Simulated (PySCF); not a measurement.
**Run report: C3H8, single-point calculation**

- system: C3H8, SMILES CCC
- method: CCSD(T)/def2-SVP, RHF (PySCF 2.14.0)

The geometry comes from this level: PBE0-D4/def2-TZVP.

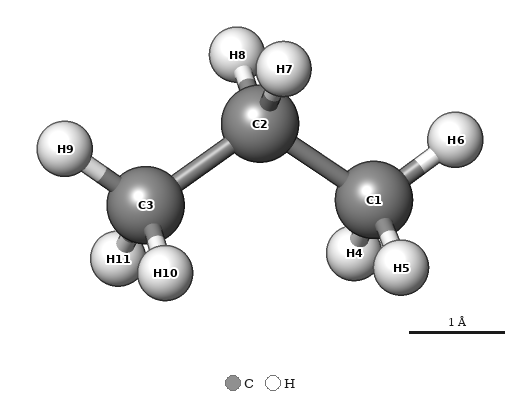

The structure as given in the input (ball-and-stick view, seen at a tilt; atoms are numbered from 1 in the order of the input). Bond lengths as drawn: C–C 1.52 Å and C–H 1.09 to 1.10 Å.

Key numbers:

| quantity | value |
| --- | --- |
| outcome | converged |
| total energy | −118.688953 hartree |
| SCF energy | −118.182098 hartree |
| correlation energy | −0.506855 hartree |
| (T) correction | −0.013142 hartree |
| basis functions | 82 |
| T1 diagnostic | 0.006 |
| HOMO of the SCF reference | −12.71 eV |
| LUMO of the SCF reference | 4.77 eV |
| hardware | 1 thread of Intel Xeon @ 2.70GHz, 189 GiB of memory available, shared host |
| wall time | 26 s |
| peak memory | 0.39 GiB |

Input file (job.py):
```python
# CCC
from pyscf import gto, cc

mol = gto.M(
    atom=[
    ('C', (-0.832500, 0.724300, -0.658500)),
    ('C', (-0.124000, 0.185100, 0.572600)),
    ('C', (0.924300, -0.861400, 0.234500)),
    ('H', (-1.340400, -0.077400, -1.202300)),
    ('H', (-0.122300, 1.189000, -1.348600)),
    ('H', (-1.581700, 1.475200, -0.396800)),
    ('H', (0.347000, 1.012100, 1.114700)),
    ('H', (-0.861000, -0.244700, 1.259400)),
    ('H', (1.423000, -1.237800, 1.130800)),
    ('H', (1.692700, -0.448800, -0.425700)),
    ('H', (0.475000, -1.715700, -0.280200)),
],
    max_memory=1860,
    basis='def2-svp',
    verbose=3,
)

hf = mol.RHF()
hf.conv_tol = 1e-10
hf.kernel()
if not hf.converged:
    hf = hf.newton().run(hf.mo_coeff, hf.mo_occ)

mycc = cc.CCSD(hf, frozen=3)
mycc.kernel()
e_t = mycc.ccsd_t()
e_final = mycc.e_tot + e_t
print('E = %.10f Eh' % e_final)
```

Launch command:
```bash
OMP_NUM_THREADS=1 python job.py
```

The program's output:
```
converged SCF energy = -118.182097770853
E(CCSD) = -118.67581110585  E_corr = -0.4937133349973236
CCSD(T) correction = -0.0131420024885375
E = -118.6889531083 Eh
```

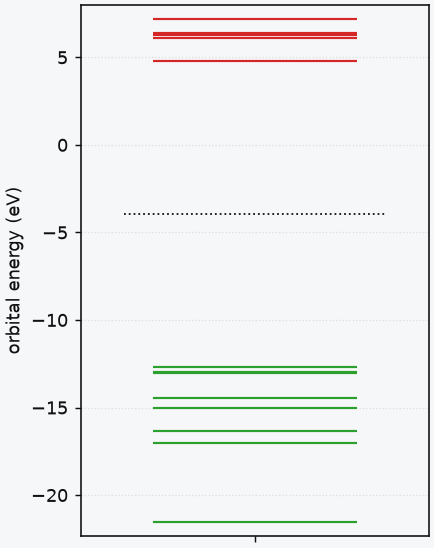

Orbital energies near the frontier (SCF reference); the dotted line parts filled from empty levels, and levels within 0.02 eV of each other stand side by side. Highest filled −12.71 eV, lowest empty 4.77 eV, 17.48 eV apart.
